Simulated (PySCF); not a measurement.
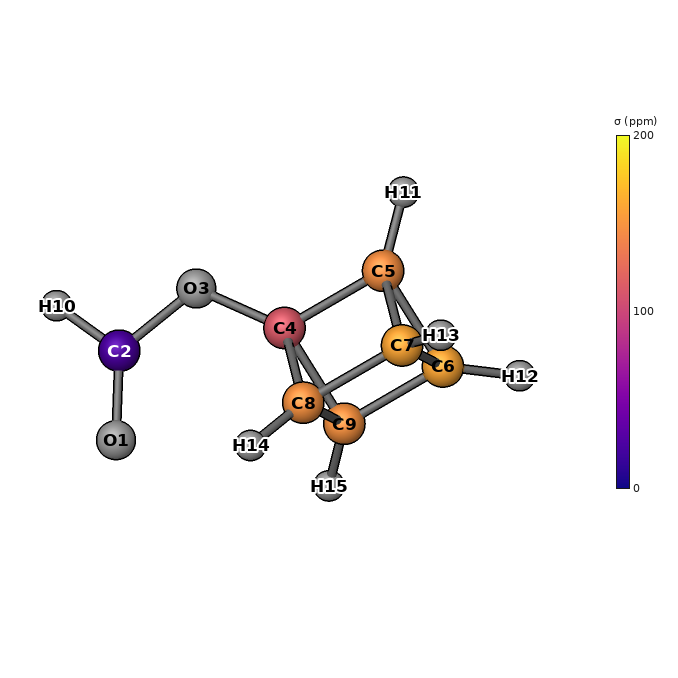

Atoms are coloured by their isotropic NMR shieldings (C only, the others grey). The computed structure is the end point of a GFN2-xTB optimisation. No frequency run is at hand to confirm it as a minimum. Properties computed with GIAO PBE0/pcSseg-1 NMR shielding, non-relativistic, gas phase (PySCF 2.14.0).

Q: Which C atom is the most shielded (lowest chemical shift)?

A: C6, C7 (159.5 ppm).

Q: Which C atom is the least shielded (highest chemical shift)?

A: C2 (25.1 ppm).

Q: How wide is the range of C shifts?

A: 134.4 ppm.

Give the isotropic NMR shieldings of the C atoms atom by atom.

```json
{"atom": "C2", "σ (ppm)": "25.1"}
{"atom": "C4", "σ (ppm)": "113.8"}
{"atom": "C5", "σ (ppm)": "147.2"}
{"atom": "C6", "σ (ppm)": "159.5"}
{"atom": "C7", "σ (ppm)": "159.5"}
{"atom": "C8", "σ (ppm)": "148.7"}
{"atom": "C9", "σ (ppm)": "148.6"}
```

Timing: the PBE0/pcSseg-1 NMR shielding run behind this (15 atoms in its input) took 27 s on one thread (processor not recorded).
